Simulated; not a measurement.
CH₅BMg: nudged elastic band

System: CH₅BMg.
Method: RKS PBE0-D4/def2-SVPD.

It belongs to a series of runs on one base structure; here: band between the two ends. Figures and captions count atoms from 1; the log counts them from 0 in places.

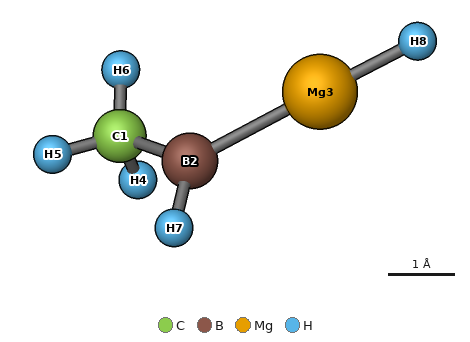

**Figure 1.** The structure as given in the input (ball-and-stick view, seen at a tilt; atoms are numbered from 1 in the order of the input). Sticks mark near contacts. Bond lengths as drawn: B–C 1.56 Å, B–H 1.22 Å, B–Mg 2.30 Å, C–H 1.10 to 1.11 Å and H–Mg 1.72 Å.

### Key numbers

```csv
quantity,value
outcome,converged
"highest image above the start",0.035 eV
"highest image above the end",0.035 eV
hardware,"2 threads of Intel Xeon @ 2.90GHz (Ice Lake), 16 GiB of memory available, shared host"
wall time,56 s (CPU time 1.8 min)
peak memory,0.19 GiB
```

Whether the highest image is a saddle point, and of what order, was not checked.

### The input
```yaml
crystal:
  periodic: [false, false, false]
  atoms:
    - { symbol: C, position_ang: [-0.285871, 0.955801, -0.78596] }
    - { symbol: B, position_ang: [0.302373, 0.248164, 0.477094] }
    - { symbol: Mg, position_ang: [0.395861, -2.014026, 0.893956] }
    - { symbol: H, position_ang: [-1.313811, 1.199125, -0.432685] }
    - { symbol: H, position_ang: [0.1646, 1.931302, -1.030742] }
    - { symbol: H, position_ang: [-0.411763, 0.361313, -1.701065] }
    - { symbol: H, position_ang: [0.669818, 1.016469, 1.350334] }
    - { symbol: H, position_ang: [0.478804, -3.698138, 1.229058] }
basis:
  gaussian: { orbitals: def2-SVPD }
hamiltonian:
  xc: pbe0
  dispersion: d4
neb:
  order_check: false
  images: 5
  f_tol: 0.05
  max_iterations: 60
  final_atoms:
    - { symbol: C, position_ang: [-0.3924372, 0.93876383, -0.75864078] }
    - { symbol: B, position_ang: [0.54363704, 0.17705241, 0.23308849] }
    - { symbol: Mg, position_ang: [0.28982809, -1.97028546, 1.02065208] }
    - { symbol: H, position_ang: [-1.07907176, 0.34926325, -1.38081187] }
    - { symbol: H, position_ang: [-1.03208642, 1.50675972, -0.04474411] }
    - { symbol: H, position_ang: [0.09972427, 1.71172915, -1.37033857] }
    - { symbol: H, position_ang: [1.45023152, 0.85943783, 0.68035217] }
    - { symbol: H, position_ang: [0.12018546, -3.57271073, 1.6204326] }
  initial_path:
    images:
      - { positions_ang: [[-0.285871, 0.955801, -0.78596], [0.302373, 0.248164, 0.477094], [0.395861, -2.014026, 0.893956], [-1.313811, 1.199125, -0.432685], [0.1646, 1.931302, -1.030742], [-0.411763, 0.361313, -1.701065], [0.669818, 1.016469, 1.350334], [0.478804, -3.698138, 1.229058]] }
      - { positions_ang: [[-0.28034909, 0.87090942, -0.72771004], [0.43219131, 0.31164538, 0.52220151], [0.41450845, -1.8819638, 0.93185796], [-1.23174669, 0.783303, -0.45797908], [-0.14680043, 1.84529956, -0.8937814], [-0.21595051, 0.42062576, -1.66899021], [0.83433298, 1.15483932, 1.24791114], [0.19382497, -3.50464865, 1.04648013]] }
      - { positions_ang: [[-0.27482717, 0.78601784, -0.66946008], [0.56200961, 0.37512676, 0.56730901], [0.4331559, -1.74990159, 0.96975991], [-1.14968237, 0.36748101, -0.48327317], [-0.45820086, 1.75929712, -0.75682079], [-0.02013802, 0.47993852, -1.63691542], [0.99884797, 1.29320964, 1.14548827], [-0.09115406, -3.31115929, 0.86390226]] }
      - { positions_ang: [[-0.26930526, 0.70112626, -0.61121012], [0.69182792, 0.43860814, 0.61241652], [0.45180335, -1.61783939, 1.00766187], [-1.06761806, -0.04834099, -0.50856725], [-0.76960128, 1.67329468, -0.61986019], [0.17567447, 0.53925128, -1.60484063], [1.16336295, 1.43157996, 1.04306541], [-0.37613309, -3.11766994, 0.68132438]] }
      - { positions_ang: [[-0.31034924, 0.78033878, -0.66035367], [0.64243096, 0.3514229, 0.48597384], [0.3978116, -1.73532141, 1.01199194], [-1.07143596, 0.08419375, -0.79931546], [-0.85709633, 1.61778303, -0.42815483], [0.15035774, 0.93007724, -1.52667328], [1.25898581, 1.24086592, 0.922161], [-0.21069357, -3.2693502, 0.99436045]] }
      - { positions_ang: [[-0.35139322, 0.8595513, -0.70949723], [0.593034, 0.26423765, 0.35953117], [0.34381985, -1.85280343, 1.01632201], [-1.07525386, 0.2167285, -1.09006367], [-0.94459138, 1.56227138, -0.23644947], [0.12504101, 1.32090319, -1.44850592], [1.35460866, 1.05015188, 0.80125658], [-0.04525406, -3.42103047, 1.30739653]] }
      - { positions_ang: [[-0.3924372, 0.93876383, -0.75864078], [0.54363704, 0.17705241, 0.23308849], [0.28982809, -1.97028546, 1.02065208], [-1.07907176, 0.34926325, -1.38081187], [-1.03208642, 1.50675972, -0.04474411], [0.09972427, 1.71172915, -1.37033857], [1.45023152, 0.85943783, 0.68035217], [0.12018546, -3.57271073, 1.6204326]] }
```

Run as:
```bash
dft run input.yaml --threads 2 --pin off --max-ram 3072MiB --backend cpu --events-out ev --progress --plain --runs-dir out
```

### Output
```
Engine: dft, x86_64-unknown-linux-gnu
Functional definition: PBE0
  parameter a = 0.25
  parameter kappa = 0.804
  parameter beta = 0.06672455060314922
  exchange = (1 - a)*pbe_x(kappa = kappa, mu = beta*pi^2/3) + a*exact_x
  correlation = pbe_c(beta = beta)
856 factors; their error is unknown
mean field evaluation 1: about -7224.0481 eV, gradient 4.2e1 eV
mean field evaluation 2: about -7222.4027 eV, gradient 4.7e1 eV
mean field evaluation 4: about -7228.9749 eV, gradient 7.0e-1 eV
mean field evaluation 8: about -7229.0211 eV, gradient 1.3e-1 eV
mean field -7229.02110154 eV, -265.6616254750 hartree, gradient 3.0e-5 eV, S^2 0.000000; 0 other end points of the search recorded, 0 dependent functions left out
the calculation of the forces begins
reference -7229.02114612 eV, -265.6616271134 hartree; 14, 14 occupied and 87, 87 virtual orbitals, 856 factors
856 factors; their error is unknown
mean field evaluation 16: about -7224.0433 eV, gradient 4.2e1 eV
mean field -7229.02106472 eV, -265.6616241221 hartree, gradient 3.0e-5 eV, S^2 0.000000; 0 other end points of the search recorded, 0 dependent functions left out
[... from here on the field's lines of each further geometry are left out, up to the last ...]
NEB iter   1: max|band force component| = 5.015e0 eV/Å  barrier→ = 0.9618 eV  barrier← = 0.9618 eV  Δτ_max = 0.1984 Å  (174 SCF iters)
NEB iter   2: max|band force component| = 1.264e0 eV/Å  barrier→ = 0.2266 eV  barrier← = 0.2266 eV  Δτ_max = 0.1977 Å  (150 SCF iters)
NEB iter   3: max|band force component| = 3.739e-1 eV/Å  barrier→ = 0.1315 eV  barrier← = 0.1315 eV  CI = image 3  Δτ_max = 0.1964 Å  (142 SCF iters)
NEB iter   4: max|band force component| = 3.144e-1 eV/Å  barrier→ = 0.0849 eV  barrier← = 0.0849 eV  CI = image 3  Δτ_max = 0.1962 Å  (145 SCF iters)
NEB iter   5: max|band force component| = 2.492e-1 eV/Å  barrier→ = 0.0500 eV  barrier← = 0.0500 eV  CI = image 3  Δτ_max = 0.1960 Å  (147 SCF iters)
NEB iter   6: max|band force component| = 2.229e-1 eV/Å  barrier→ = 0.0369 eV  barrier← = 0.0369 eV  CI = image 2  Δτ_max = 0.1500 Å  (137 SCF iters)
NEB iter   7: max|band force component| = 1.933e-1 eV/Å  barrier→ = 0.0362 eV  barrier← = 0.0362 eV  CI = image 2  Δτ_max = 0.0421 Å  (140 SCF iters)
the calculation of the forces begins
reference -7229.01584800 eV, -265.6614324110 hartree; 14, 14 occupied and 87, 87 virtual orbitals, 856 factors
856 factors; their error is unknown
mean field -7228.98554865 eV, -265.6603189307 hartree, gradient 9.7e-6 eV, S^2 0.000000; 1 other end points of the search recorded, 0 dependent functions left out
the calculation of the forces begins
reference -7228.98559307 eV, -265.6603205629 hartree; 14, 14 occupied and 87, 87 virtual orbitals, 856 factors
NEB iter   8: max|band force component| = 3.214e-2 eV/Å  barrier→ = 0.0352 eV  barrier← = 0.0352 eV  CI = image 2  Δτ_max = 0.0000 Å  (272 SCF iters)
```

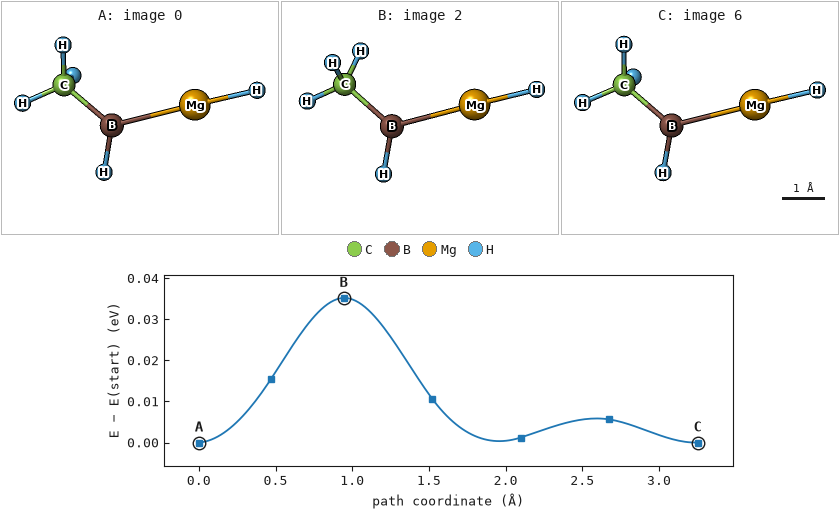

**Figure 2.** Images of the last band (counted from 0; ball-and-stick, seen at a tilt) above the energy along the path; the line is a cubic interpolation that uses the forces. The highest image is number 2, 0.035 eV above the start and 0.035 eV above the end (the climbing image); start and end have the same energy. The path is 3.25 Å long. The band converged in 8 iterations.

```
Total energy: -7229.07313295 eV, -265.6635375941 hartree
Atom 0 at    -0.357345     0.981639    -0.726681 Å, force    -0.023725     0.017706    -0.017727 eV/Å
Atom 1 at     0.378419     0.286764     0.474239 Å, force    -0.000279     0.007494     0.000258 eV/Å
Atom 2 at     0.345161    -1.971676     0.925342 Å, force     0.000101    -0.019590     0.005006 eV/Å
Atom 3 at    -1.438446     0.748924    -0.685510 Å, force     0.032351     0.003105    -0.001816 eV/Å
Atom 4 at    -0.241480     2.073462    -0.811416 Å, force    -0.000893    -0.023341    -0.000163 eV/Å
Atom 5 at    -0.035890     0.520959    -1.679331 Å, force    -0.009395     0.008490     0.011487 eV/Å
Atom 6 at     1.013192     1.014270     1.218636 Å, force     0.001408     0.001606     0.003555 eV/Å
Atom 7 at     0.336400    -3.654331     1.284711 Å, force     0.000432     0.004529    -0.000600 eV/Å
Dipole moment:    -0.061359     0.205619    -0.132207 e Å
this run last wrote the band of iteration 8 to [file]
```

### The last band as extended XYZ (Å, eV, eV/Å)
```
8
Properties=species:S:1:pos:R:3:forces:R:3 image=0 energy=-7229.10829
C    -0.2859    0.9558   -0.7860   -0.0016  -0.0009  -0.0065
B     0.3024    0.2482    0.4771    0.0010  -0.0062   0.0035
Mg    0.3959   -2.0140    0.8940   -0.0001   0.0047   0.0002
H    -1.3138    1.1991   -0.4327   -0.0026   0.0014   0.0039
H     0.1646    1.9313   -1.0307    0.0036   0.0015   0.0010
H    -0.4118    0.3613   -1.7011    0.0002  -0.0008  -0.0011
H     0.6698    1.0165    1.3503   -0.0010   0.0034  -0.0004
H     0.4788   -3.6981    1.2291    0.0005  -0.0031  -0.0006
8
Properties=species:S:1:pos:R:3:forces:R:3 image=1 energy=-7229.09274
C    -0.2961    0.9699   -0.7662    0.0227  -0.0174  -0.0166
B     0.3726    0.2744    0.4677   -0.0189   0.0051  -0.0051
Mg    0.3787   -1.9891    0.8964    0.0079  -0.0005  -0.0060
H    -1.3765    0.9437   -0.5033    0.0049   0.0181   0.0262
H    -0.0423    2.0279   -0.9330    0.0221  -0.0034  -0.0127
H    -0.2363    0.4183   -1.7165   -0.0243  -0.0041  -0.0019
H     0.8398    1.0270    1.3053   -0.0230   0.0030   0.0182
H     0.3602   -3.6721    1.2496    0.0086  -0.0008  -0.0021
8
Properties=species:S:1:pos:R:3:forces:R:3 image=2 energy=-7229.07309
C    -0.3573    0.9816   -0.7267   -0.0237   0.0177  -0.0177
B     0.3784    0.2868    0.4742   -0.0003   0.0075   0.0003
Mg    0.3452   -1.9717    0.9253    0.0001  -0.0196   0.0050
H    -1.4384    0.7489   -0.6855    0.0324   0.0031  -0.0018
H    -0.2415    2.0735   -0.8114   -0.0009  -0.0233  -0.0002
H    -0.0359    0.5210   -1.6793   -0.0094   0.0085   0.0115
H     1.0132    1.0143    1.2186    0.0014   0.0016   0.0036
H     0.3364   -3.6543    1.2847    0.0004   0.0045  -0.0006
8
Properties=species:S:1:pos:R:3:forces:R:3 image=3 energy=-7229.09757
C    -0.4337    0.9756   -0.6873   -0.0095   0.0119   0.0023
B     0.3745    0.2767    0.4551   -0.0050   0.0033  -0.0094
Mg    0.3054   -1.9613    0.9732    0.0068  -0.0296   0.0241
H    -1.4289    0.5639   -0.9102    0.0077  -0.0073  -0.0127
H    -0.4807    2.0750   -0.6527   -0.0212  -0.0023   0.0022
H     0.1804    0.7193   -1.5805    0.0165   0.0274   0.0169
H     1.1765    0.9866    1.0382    0.0152  -0.0011  -0.0263
H     0.3065   -3.6358    1.3643   -0.0105  -0.0021   0.0029
8
Properties=species:S:1:pos:R:3:forces:R:3 image=4 energy=-7229.10707
C    -0.4466    0.9597   -0.7014   -0.0059  -0.0088   0.0190
B     0.4045    0.2252    0.3856    0.0157  -0.0128   0.0191
Mg    0.3144   -1.9901    1.0013   -0.0116  -0.0109  -0.0078
H    -1.3332    0.4494   -1.1011    0.0014  -0.0010   0.0024
H    -0.7047    1.9978   -0.4350   -0.0028   0.0247  -0.0013
H     0.2727    1.0637   -1.5424    0.0113  -0.0047  -0.0230
H     1.2476    0.9341    0.9109   -0.0139   0.0122  -0.0092
H     0.2453   -3.6397    1.4820    0.0059   0.0012   0.0007
8
Properties=species:S:1:pos:R:3:forces:R:3 image=5 energy=-7229.10265
C    -0.4175    0.9407   -0.7405    0.0038  -0.0180   0.0037
B     0.4600    0.1907    0.3187    0.0107  -0.0050   0.0086
Mg    0.3004   -1.9926    1.0286   -0.0109  -0.0088  -0.0065
H    -1.1990    0.3734   -1.2635    0.0060  -0.0001  -0.0019
H    -0.8991    1.7943   -0.2244   -0.0054   0.0130   0.0082
H     0.2355    1.4227   -1.4916    0.0009   0.0081  -0.0049
H     1.3243    0.8959    0.8142   -0.0075   0.0089  -0.0118
H     0.1955   -3.6251    1.5586    0.0025   0.0019   0.0046
8
Properties=species:S:1:pos:R:3:forces:R:3 image=6 energy=-7229.10827
C    -0.3924    0.9388   -0.7586   -0.0104   0.0032   0.0027
B     0.5436    0.1771    0.2331    0.0052  -0.0038   0.0122
Mg    0.2898   -1.9703    1.0207    0.0002  -0.0036  -0.0002
H    -1.0791    0.3493   -1.3808   -0.0058  -0.0045  -0.0052
H    -1.0321    1.5068   -0.0447   -0.0007   0.0016  -0.0040
H     0.0997    1.7117   -1.3703    0.0058   0.0072  -0.0048
H     1.4502    0.8594    0.6804    0.0053   0.0008  -0.0006
H     0.1202   -3.5727    1.6204    0.0005  -0.0009   0.0000
```
